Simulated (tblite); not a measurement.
## Geometry relaxation of C₈H₉O (part 1 of 2)

- system: C₈H₉O, multiplicity 2
- method: GFN2-xTB geometry optimisation, gas phase (tblite 0.8.0)

It belongs to a series of runs on one base structure; here: H removed from sp2 C.

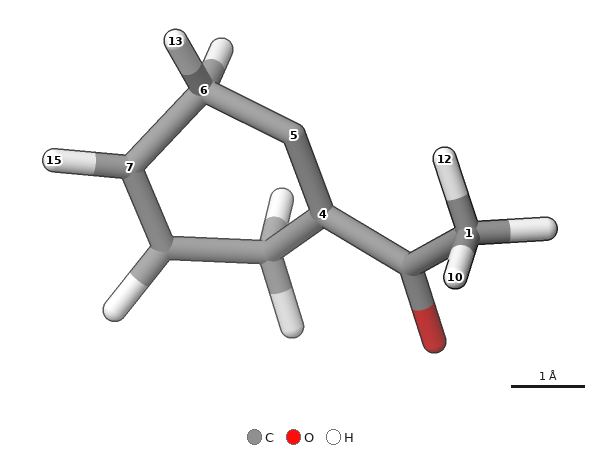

Fig. 1: The structure as given in the input (stick view, seen at a tilt; atoms are numbered from 1 in the order of the input). Bond lengths as drawn: C–C 1.34 to 1.51 Å, C–H 1.09 to 1.12 Å and C–O 1.26 Å.

Summary:

```csv
quantity,value
outcome,converged
total energy,−697.9226 eV
hardware,"1 CPU thread, shared host"
wall time,0.57 s
peak memory,0.18 GiB
```

The input:
```
{"job": {"kind": "relax", "xc": "GFN2-xTB", "basis": "xTB"}, "charge": 0, "multiplicity": 2}
C      2.796100    -0.426800     0.587400
C      1.491800    -1.065300     0.220000
O      1.382300    -2.321300     0.229400
C      0.302300    -0.286500    -0.145700
C      0.356900     1.048700    -0.148400
C     -0.950500     1.697500    -0.554000
C     -2.058100     1.068400     0.215500
C     -2.041000    -0.276500     0.243900
C     -0.953700    -1.009000    -0.484500
H      2.980000    -0.432600     1.674300
H      3.601900    -0.871200    -0.006600
H      2.720000     0.640100     0.290400
H     -0.847300     2.753900    -0.206300
H     -1.092700     1.638700    -1.631200
H     -2.829600     1.649700     0.731300
H     -2.831700    -0.839000     0.795500
H     -0.926200    -2.091000    -0.234700
H     -1.109500    -0.871300    -1.587900
```

The first line tells a small driver script what to run in tblite; the rest is the geometry in Å.

Command:
```bash
OMP_NUM_THREADS=1 python <driver script> task.json out
```

The program's output:
```
step      E/eV     max force
  0    -697.16229    3.795
  1    -697.50231    3.604
  2    -697.62704    1.272
  3    -697.67938    0.683
  4    -697.72065    0.383
  5    -697.73111    0.350
  6    -697.74003    0.223
  7    -697.74866    0.193
  8    -697.75231    0.179
  9    -697.75608    0.145
 10    -697.75958    0.160
 11    -697.76440    0.191
 12    -697.76982    0.235
 13    -697.77589    0.192
 14    -697.78238    0.188
 15    -697.79024    0.258
 16    -697.79947    0.278
 17    -697.80809    0.214
 18    -697.81438    0.172
 19    -697.81882    0.158
 20    -697.82258    0.162
 21    -697.82673    0.158
 22    -697.83116    0.159
 23    -697.83516    0.168
 24    -697.83849    0.172
 25    -697.84143    0.158
 26    -697.84426    0.111
 27    -697.84687    0.110
 28    -697.84902    0.149
 29    -697.85112    0.179
 30    -697.85375    0.153
 31    -697.85939    0.165
 32    -697.86263    0.186
 33    -697.86663    0.167
 34    -697.86961    0.121
 35    -697.87278    0.123
 36    -697.87535    0.116
 37    -697.87729    0.089
 38    -697.87872    0.089
 39    -697.88010    0.091
 40    -697.88159    0.102
 41    -697.88310    0.127
 42    -697.88476    0.118
 43    -697.88688    0.082
 44    -697.88833    0.107
 45    -697.88994    0.109
 46    -697.89141    0.086
 47    -697.89312    0.103
 48    -697.89525    0.112
 49    -697.89770    0.127
 50    -697.89982    0.138
 51    -697.90053    0.168
 52    -697.90263    0.115
 53    -697.90378    0.085
 54    -697.90519    0.068
 55    -697.90589    0.072
 56    -697.90674    0.083
 57    -697.90765    0.068
 58    -697.90856    0.081
 59    -697.90920    0.062
 60    -697.90973    0.062
 61    -697.91029    0.077
 62    -697.91098    0.067
 63    -697.91178    0.079
 64    -697.91264    0.088
 65    -697.91354    0.088
 66    -697.91446    0.078
 67    -697.91527    0.068
 68    -697.91589    0.057
 69    -697.91645    0.062
 70    -697.91709    0.060
 71    -697.91789    0.051
 72    -697.91819    0.042
 73    -697.91842    0.030
 74    -697.91860    0.032
 75    -697.91881    0.033
 76    -697.91903    0.037
 77    -697.91922    0.032
 78    -697.91939    0.028
 79    -697.91953    0.038
 80    -697.91969    0.039
 81    -697.91986    0.039
 82    -697.92007    0.038
 83    -697.92031    0.043
 84    -697.92064    0.045
 85    -697.92102    0.056
 86    -697.92137    0.045
 87    -697.92146    0.068
 88    -697.92175    0.031
 89    -697.92188    0.026
 90    -697.92203    0.022
 91    -697.92212    0.023
 92    -697.92220    0.029
 93    -697.92230    0.035
 94    -697.92240    0.023
 95    -697.92248    0.017
 96    -697.92252    0.012
 97    -697.92255    0.014
 98    -697.92258    0.012
 99    -697.92260    0.014
100    -697.92262    0.008
```

Trajectory as extended XYZ (Å, eV, eV/Å), 27 of the 101 frames kept, from step=0 to step=100:
```
18
Properties=species:S:1:pos:R:3:forces:R:3 step=0 energy=-697.16229
C     2.7961   -0.4268    0.5874   -0.2400   1.4790  -0.4290
C     1.4918   -1.0653    0.2200   -0.7460  -3.7160   0.1870
O     1.3823   -2.3213    0.2294    0.5320   2.3770   0.0330
C     0.3023   -0.2865   -0.1457    2.5930   0.8940   0.6700
C     0.3569    1.0487   -0.1484   -2.2970  -1.3180  -1.1300
C    -0.9505    1.6975   -0.5540    1.4680   2.0600   1.4550
C    -2.0581    1.0684    0.2155   -0.4310  -1.6940   0.2050
C    -2.0410   -0.2765    0.2439   -1.2970   0.5160   0.4460
C    -0.9537   -1.0090   -0.4845   -0.8950  -0.1110  -0.3770
H     2.9800   -0.4326    1.6743    0.0040  -0.4130  -0.5910
H     3.6019   -0.8712   -0.0066   -0.1460  -0.1160   0.5460
H     2.7200    0.6401    0.2904    0.1120  -0.3740   0.1800
H    -0.8473    2.7539   -0.2063   -0.3830  -0.2730  -0.6980
H    -1.0927    1.6387   -1.6312    0.0800   0.0530  -0.0420
H    -2.8296    1.6497    0.7313    0.5740  -0.1530  -0.3350
H    -2.8317   -0.8390    0.7955    0.8120   0.4040  -0.6260
H    -0.9262   -2.0910   -0.2347    0.2970   0.7240  -0.1410
H    -1.1095   -0.8713   -1.5879   -0.0380  -0.3390   0.6470
18
Properties=species:S:1:pos:R:3:forces:R:3 step=4 energy=-697.72065
C     2.7788   -0.3964    0.5684   -0.0300   0.1590  -0.0870
C     1.5028   -1.1260    0.2352   -0.3170  -0.0900  -0.1960
O     1.4083   -2.3357    0.2378    0.2740  -0.0500   0.1440
C     0.3535   -0.2930   -0.1321    0.0230  -0.3660   0.0580
C     0.2841    1.0110   -0.1989    0.1900   0.2110  -0.0480
C    -0.9391    1.7425   -0.5160    0.0590   0.2920   0.2260
C    -2.0627    1.0425    0.2134   -0.0980   0.2930  -0.0020
C    -2.0673   -0.2765    0.2338   -0.1750  -0.1790   0.1070
C    -0.9702   -0.9946   -0.4744    0.1290  -0.1280  -0.1320
H     2.9794   -0.4586    1.6348   -0.0130  -0.1180   0.0290
H     3.5920   -0.8734    0.0321    0.1500  -0.0620   0.0450
H     2.7199    0.6533    0.2896   -0.0860  -0.0350  -0.0190
H    -0.8661    2.7934   -0.2309   -0.1120   0.0090  -0.1070
H    -1.0844    1.6551   -1.5978   -0.0860   0.1920  -0.0800
H    -2.8005    1.6447    0.7147   -0.0170   0.0620   0.0150
H    -2.8143   -0.8387    0.7766    0.0420  -0.0270  -0.1510
H    -0.9083   -2.0529   -0.2389    0.0970  -0.0740   0.1440
H    -1.1146   -0.8905   -1.5592   -0.0310  -0.0870   0.0520
18
Properties=species:S:1:pos:R:3:forces:R:3 step=8 energy=-697.75231
C     2.7719   -0.3927    0.5570    0.0510  -0.0460   0.0070
C     1.4974   -1.1385    0.2221    0.1680  -0.0340   0.0510
O     1.4436   -2.3513    0.2571   -0.0430   0.1390  -0.0070
C     0.3480   -0.3047   -0.1332    0.0600   0.0580  -0.0810
C     0.2955    1.0089   -0.2091   -0.0710  -0.0320   0.0160
C    -0.9325    1.7599   -0.5020   -0.0050  -0.0570  -0.0630
C    -2.0674    1.0508    0.2127    0.0540   0.1180   0.0470
C    -2.0721   -0.2721    0.2306    0.0240  -0.1000  -0.0150
C    -0.9681   -1.0037   -0.4738   -0.0680  -0.0050   0.0570
H     2.9723   -0.4767    1.6259   -0.1050   0.0020  -0.0380
H     3.6035   -0.8759    0.0458   -0.0120   0.0590  -0.0260
H     2.7070    0.6577    0.2842   -0.0390  -0.0650  -0.0110
H    -0.8811    2.8164   -0.2407    0.0360  -0.0280   0.0830
H    -1.0926    1.6877   -1.5890   -0.0120   0.1020   0.0400
H    -2.8038    1.6565    0.7171    0.0200  -0.0180  -0.0350
H    -2.8170   -0.8487    0.7577   -0.0320   0.0310  -0.1020
H    -0.8928   -2.0593   -0.2188   -0.0050  -0.0010   0.0910
H    -1.1206   -0.9079   -1.5555   -0.0210  -0.1240  -0.0140
18
Properties=species:S:1:pos:R:3:forces:R:3 step=12 energy=-697.76982
C     2.7800   -0.3957    0.5502   -0.0560   0.0650  -0.0120
C     1.5154   -1.1367    0.2150   -0.2040   0.0060  -0.1160
O     1.4548   -2.3456    0.2695   -0.0710  -0.1400  -0.0220
C     0.3586   -0.3080   -0.1547   -0.0740   0.0240   0.0060
C     0.2916    1.0052   -0.2138    0.0730  -0.0250  -0.0900
C    -0.9294    1.7666   -0.4988    0.0060   0.0730   0.0690
C    -2.0571    1.0574    0.2206   -0.0580  -0.0850  -0.0810
C    -2.0691   -0.2676    0.2246    0.0020  -0.0260  -0.0230
C    -0.9685   -1.0149   -0.4652    0.1260  -0.0030  -0.0260
H     2.9417   -0.4872    1.6207    0.0710   0.0400   0.0760
H     3.6179   -0.8638    0.0427    0.0610   0.0050  -0.0080
H     2.6888    0.6476    0.2766    0.0670   0.1320  -0.0060
H    -0.8768    2.8188   -0.2191    0.0940  -0.0110   0.1400
H    -1.1037    1.7378   -1.5825    0.0020  -0.0280  -0.0260
H    -2.8032    1.6621    0.7114    0.0250  -0.0300  -0.0100
H    -2.8338   -0.8471    0.7175   -0.0410   0.0520  -0.0170
H    -0.8857   -2.0631   -0.1752   -0.0310   0.0560   0.0690
H    -1.1304   -0.9595   -1.5511    0.0080  -0.1070   0.0780
18
Properties=species:S:1:pos:R:3:forces:R:3 step=15 energy=-697.79024
C     2.7815   -0.3906    0.5399   -0.1080  -0.0230  -0.0200
C     1.5159   -1.1404    0.1915    0.0620  -0.0550   0.0080
O     1.4488   -2.3493    0.2768   -0.0370   0.0600  -0.0800
C     0.3640   -0.3122   -0.1853   -0.0680   0.0400   0.0380
C     0.2922    1.0006   -0.2394    0.1150   0.0650  -0.1080
C    -0.9257    1.7823   -0.4868    0.1600  -0.0460  -0.0410
C    -2.0490    1.0543    0.2157   -0.0300   0.0360  -0.1170
C    -2.0640   -0.2688    0.2089   -0.0480   0.0220  -0.0520
C    -0.9544   -1.0292   -0.4535   -0.2410  -0.0860   0.0350
H     2.9119   -0.4907    1.6203    0.1250   0.0850  -0.1460
H     3.6411   -0.8417    0.0391   -0.1500   0.0530   0.1310
H     2.6785    0.6555    0.2667    0.0850   0.0190   0.0500
H    -0.8492    2.8188   -0.1580    0.0500  -0.0080   0.0990
H    -1.1156    1.8003   -1.5724    0.0390  -0.0030   0.1150
H    -2.7960    1.6601    0.6991   -0.0840  -0.0260   0.0290
H    -2.8650   -0.8338    0.6593    0.0200  -0.0120   0.0320
H    -0.8824   -2.0557   -0.1019    0.0640  -0.0890   0.0940
H    -1.1413   -1.0532   -1.5318    0.0470  -0.0330  -0.0680
18
Properties=species:S:1:pos:R:3:forces:R:3 step=19 energy=-697.81882
C     2.7646   -0.3795    0.5230    0.0210   0.0420   0.0250
C     1.5128   -1.1432    0.1608   -0.0520   0.1000   0.0310
O     1.4343   -2.3490    0.2656    0.1090   0.0210  -0.0720
C     0.3562   -0.3176   -0.2194   -0.0370  -0.0780   0.0060
C     0.3117    0.9945   -0.2963   -0.0710  -0.1070   0.0340
C    -0.8982    1.8014   -0.4689   -0.0380  -0.0190   0.0370
C    -2.0425    1.0573    0.1891    0.0180  -0.0010   0.0680
C    -2.0735   -0.2653    0.1747   -0.0530   0.0130  -0.0550
C    -0.9655   -1.0632   -0.4345    0.0570   0.0090  -0.0020
H     2.8988   -0.4761    1.5985    0.0210   0.0380   0.0640
H     3.6452   -0.8080    0.0537   -0.0320  -0.1130  -0.0820
H     2.6800    0.6713    0.2624   -0.0690   0.0020  -0.0230
H    -0.7982    2.8087   -0.0563    0.0310  -0.0640  -0.0300
H    -1.1190    1.8866   -1.5404    0.0900   0.1300  -0.0110
H    -2.7990    1.6487    0.6811   -0.0320   0.0120  -0.0840
H    -2.9036   -0.8159    0.5907    0.0100   0.0020   0.0570
H    -0.8682   -2.0547    0.0139   -0.0100   0.0310  -0.0080
H    -1.1448   -1.1896   -1.5094    0.0360  -0.0210   0.0490
18
Properties=species:S:1:pos:R:3:forces:R:3 step=23 energy=-697.83516
C     2.7583   -0.3646    0.5180   -0.0160  -0.0080   0.0030
C     1.5111   -1.1326    0.1494    0.0720  -0.1260  -0.0290
O     1.4560   -2.3411    0.2385    0.0780  -0.0890  -0.0080
C     0.3434   -0.3361   -0.2384    0.0360   0.0750   0.0770
C     0.3053    0.9726   -0.3253    0.0070   0.1020   0.0680
C    -0.8856    1.8083   -0.4536   -0.0050   0.0390  -0.0410
C    -2.0367    1.0582    0.1816   -0.0840  -0.0260  -0.1430
C    -2.0888   -0.2634    0.1401    0.0800  -0.0530   0.0970
C    -0.9711   -1.0883   -0.4196   -0.0260  -0.0190   0.0130
H     2.8950   -0.4548    1.5950    0.0040   0.0290   0.0050
H     3.6312   -0.8114    0.0449   -0.0640   0.0160  -0.0260
H     2.6635    0.6833    0.2521    0.0050   0.0180  -0.0420
H    -0.7538    2.7879    0.0096    0.0200   0.0040   0.0660
H    -1.0970    1.9822   -1.5165    0.0090   0.0160   0.0070
H    -2.8121    1.6467    0.6465   -0.0170   0.0340  -0.0480
H    -2.9268   -0.8029    0.5567   -0.0050   0.0040  -0.0020
H    -0.8627   -2.0474    0.0924   -0.0860  -0.0090  -0.0130
H    -1.1379   -1.2902   -1.4833   -0.0070  -0.0050   0.0170
18
Properties=species:S:1:pos:R:3:forces:R:3 step=27 energy=-697.84687
C     2.7502   -0.3551    0.5152    0.0150  -0.0120  -0.0390
C     1.5175   -1.1418    0.1411   -0.0320   0.0470   0.0410
O     1.4890   -2.3524    0.2117   -0.0260   0.0290  -0.0440
C     0.3411   -0.3410   -0.2311    0.0050  -0.0720   0.0250
C     0.3019    0.9684   -0.3263    0.0240  -0.1000   0.0340
C    -0.8794    1.8176   -0.4479    0.0310  -0.0380   0.0340
C    -2.0489    1.0566    0.1472    0.0280   0.0390  -0.0030
C    -2.0893   -0.2667    0.1349   -0.0430   0.0760  -0.0360
C    -0.9734   -1.1038   -0.4045    0.0340   0.0430   0.0760
H     2.8973   -0.4312    1.5930   -0.0180   0.0020  -0.0520
H     3.6085   -0.8136    0.0317    0.0950   0.0560   0.0070
H     2.6531    0.6913    0.2364   -0.0070  -0.0510  -0.0230
H    -0.7241    2.7706    0.0639   -0.0800   0.0040   0.0530
H    -1.0753    2.0473   -1.5014    0.0130  -0.0040  -0.0230
H    -2.8260    1.6500    0.6066   -0.0230  -0.0140  -0.0920
H    -2.9397   -0.7951    0.5419    0.0070  -0.0090  -0.0020
H    -0.8788   -2.0462    0.1364   -0.0120  -0.0640   0.0330
H    -1.1323   -1.3485   -1.4603   -0.0110   0.0700   0.0130
18
Properties=species:S:1:pos:R:3:forces:R:3 step=31 energy=-697.85939
C     2.7516   -0.3524    0.5016    0.0470   0.0030  -0.0190
C     1.5224   -1.1484    0.1435    0.0850  -0.0780  -0.1060
O     1.5145   -2.3602    0.1749   -0.0360  -0.0540   0.0300
C     0.3371   -0.3594   -0.2054   -0.0340   0.0920   0.0590
C     0.3029    0.9486   -0.3090   -0.0300   0.1290  -0.0110
C    -0.8645    1.8186   -0.4393   -0.0340   0.0390   0.0110
C    -2.0560    1.0632    0.1139   -0.0070  -0.0400   0.0440
C    -2.0971   -0.2585    0.1268    0.0200  -0.1070   0.0320
C    -0.9753   -1.1138   -0.3730   -0.0950  -0.0810  -0.0360
H     2.8976   -0.4096    1.5790    0.0160  -0.0130   0.0040
H     3.6169   -0.8008    0.0205    0.0570   0.0200   0.0280
H     2.6405    0.6871    0.2110   -0.0130   0.0410  -0.0360
H    -0.7267    2.7520    0.1197    0.0130  -0.0720  -0.0540
H    -1.0448    2.0939   -1.4895    0.0970  -0.0620   0.1180
H    -2.8514    1.6559    0.5385   -0.0360   0.0460  -0.0740
H    -2.9454   -0.7892    0.5339   -0.0660   0.0460  -0.0260
H    -0.9026   -2.0597    0.1720   -0.0020   0.0670   0.0050
H    -1.1284   -1.3609   -1.4307    0.0180   0.0230   0.0310
18
Properties=species:S:1:pos:R:3:forces:R:3 step=35 energy=-697.87278
C     2.7597   -0.3452    0.4727   -0.0340  -0.0110  -0.0260
C     1.5388   -1.1660    0.1181   -0.0580   0.0780   0.0160
O     1.5359   -2.3780    0.1299    0.0420   0.0880  -0.0080
C     0.3302   -0.3717   -0.1732    0.0450  -0.0410  -0.0690
C     0.3009    0.9349   -0.2989    0.0490  -0.0540   0.0730
C    -0.8502    1.8248   -0.4122    0.0040  -0.0830   0.0580
C    -2.0654    1.0609    0.0750   -0.0520   0.0250  -0.0140
C    -2.1094   -0.2604    0.1146   -0.0580   0.0420   0.0350
C    -0.9849   -1.1382   -0.3281    0.0620   0.1040   0.0200
H     2.8923   -0.3825    1.5546   -0.0060  -0.0060  -0.0490
H     3.6489   -0.7696    0.0129   -0.0130  -0.0210   0.0050
H     2.6202    0.6902    0.1671    0.0160  -0.0550   0.0000
H    -0.7142    2.7158    0.2103    0.0210   0.0000  -0.0490
H    -0.9860    2.1660   -1.4461    0.0130  -0.0430   0.0490
H    -2.8891    1.6674    0.4225   -0.0180  -0.0170  -0.0150
H    -2.9835   -0.7665    0.4959   -0.0840  -0.0130  -0.0350
H    -0.9310   -2.0621    0.2530    0.0410   0.0440  -0.0050
H    -1.1220   -1.4135   -1.3797    0.0320  -0.0380   0.0150
18
Properties=species:S:1:pos:R:3:forces:R:3 step=38 energy=-697.87872
C     2.7602   -0.3417    0.4555    0.0160   0.0180   0.0010
C     1.5442   -1.1660    0.1047   -0.0040  -0.0170   0.0250
O     1.5536   -2.3773    0.1056    0.0160  -0.0340  -0.0140
C     0.3298   -0.3803   -0.1665   -0.0180  -0.0030  -0.0220
C     0.3042    0.9253   -0.2869    0.0130   0.0090   0.0620
C    -0.8424    1.8190   -0.3910    0.0380   0.0210   0.0130
C    -2.0763    1.0617    0.0551   -0.0010   0.0000  -0.0060
C    -2.1234   -0.2588    0.1107   -0.0010   0.0020  -0.0480
C    -0.9881   -1.1421   -0.3043   -0.0170   0.0010   0.0080
H     2.8898   -0.3685    1.5363   -0.0230  -0.0070   0.0260
H     3.6589   -0.7591    0.0098   -0.0220  -0.0510  -0.0470
H     2.6113    0.6878    0.1443    0.0310   0.0490  -0.0310
H    -0.7006    2.6945    0.2501   -0.0120   0.0250   0.0420
H    -0.9514    2.1998   -1.4126   -0.0380  -0.0740  -0.0330
H    -2.9122    1.6721    0.3614   -0.0260   0.0110   0.0170
H    -3.0154   -0.7557    0.4696    0.0190  -0.0140  -0.0740
H    -0.9376   -2.0536    0.2970    0.0370   0.0500   0.0150
H    -1.1132   -1.4510   -1.3505   -0.0070   0.0130   0.0670
18
Properties=species:S:1:pos:R:3:forces:R:3 step=42 energy=-697.88476
C     2.7629   -0.3367    0.4397   -0.0190  -0.0230   0.0010
C     1.5489   -1.1697    0.0932    0.0190   0.0060  -0.0500
O     1.5664   -2.3812    0.0933   -0.0060   0.0300  -0.0080
C     0.3313   -0.3850   -0.1738    0.0070   0.0350   0.1120
C     0.3104    0.9225   -0.2667   -0.0420   0.0330  -0.0020
C    -0.8320    1.8218   -0.3677   -0.0680   0.0210   0.0040
C    -2.0821    1.0650    0.0434    0.0270   0.0300   0.0540
C    -2.1336   -0.2552    0.0950    0.0250   0.0120  -0.0390
C    -0.9895   -1.1422   -0.2842    0.0190  -0.0220  -0.0040
H     2.8748   -0.3652    1.5239    0.0320   0.0380  -0.0260
H     3.6646   -0.7582    0.0002   -0.0600  -0.0180   0.0000
H     2.6144    0.6937    0.1212    0.0340  -0.0550   0.0120
H    -0.6927    2.6883    0.2894   -0.0390  -0.0200  -0.0330
H    -0.9412    2.2063   -1.3895    0.0300  -0.0210   0.0280
H    -2.9290    1.6760    0.3247    0.0370  -0.0110  -0.0120
H    -3.0417   -0.7509    0.4149    0.0480  -0.0130  -0.0600
H    -0.9279   -2.0312    0.3458   -0.0230  -0.0110   0.0720
H    -1.1127   -1.4917   -1.3141   -0.0220  -0.0110  -0.0490
18
Properties=species:S:1:pos:R:3:forces:R:3 step=46 energy=-697.89141
C     2.7641   -0.3330    0.4143    0.0360  -0.0030  -0.0040
C     1.5569   -1.1725    0.0740   -0.0310   0.0120   0.0670
O     1.5916   -2.3831    0.0495   -0.0520   0.0160  -0.0420
C     0.3283   -0.3906   -0.1424   -0.0280   0.0030  -0.0310
C     0.3068    0.9165   -0.2314    0.0260   0.0100   0.0160
C    -0.8265    1.8253   -0.3314    0.0320   0.0000   0.0000
C    -2.0905    1.0711    0.0235   -0.0050  -0.0430  -0.0440
C    -2.1439   -0.2488    0.0650    0.0120  -0.0420   0.0450
C    -0.9904   -1.1511   -0.2459   -0.0240  -0.0080   0.0040
H     2.8721   -0.3371    1.4982    0.0410  -0.0010   0.0020
H     3.6611   -0.7629   -0.0198    0.0520  -0.0420   0.0030
H     2.6209    0.6911    0.0809    0.0000   0.0160  -0.0240
H    -0.6914    2.6667    0.3552   -0.0540   0.0610  -0.0270
H    -0.8983    2.2309   -1.3469   -0.0120   0.0480   0.0130
H    -2.9559    1.6814    0.2393    0.0230  -0.0050   0.0370
H    -3.0675   -0.7438    0.3336   -0.0090  -0.0240  -0.0400
H    -0.9381   -2.0060    0.4346   -0.0680   0.0240  -0.0180
H    -1.1081   -1.5478   -1.2620    0.0620  -0.0230   0.0440
```

Hardware used: one thread of Arm Neoverse V2. The machine was shared with other jobs.
